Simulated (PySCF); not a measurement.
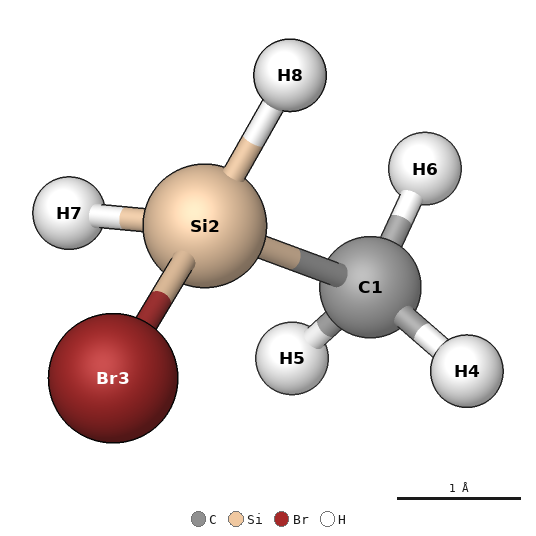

The view is orthographic, and the bar gives the scale. Geometry: a frame of a GFN2-xTB molecular-dynamics simulation, not a minimum.

Write Cartesian coordinates in Å in the frame of the picture: x to the right, y up, z towards the viewer, origin at the mean of the atomic positions.

```xyz
8
CH5BrSi
C    0.74  -0.22  -0.85
Si  -0.60   0.28   0.67
Br  -1.35  -0.96   2.30
H    1.53  -0.91  -0.27
H    0.11  -0.80  -1.42
H    1.19   0.74  -1.37
H   -1.71   0.38  -0.19
H    0.09   1.50   1.12
```

Time and hardware: the PBE0/pcSseg-1 NMR shielding run behind this (8 atoms in its input) took 6.6 s of wall time on one thread (processor not recorded).
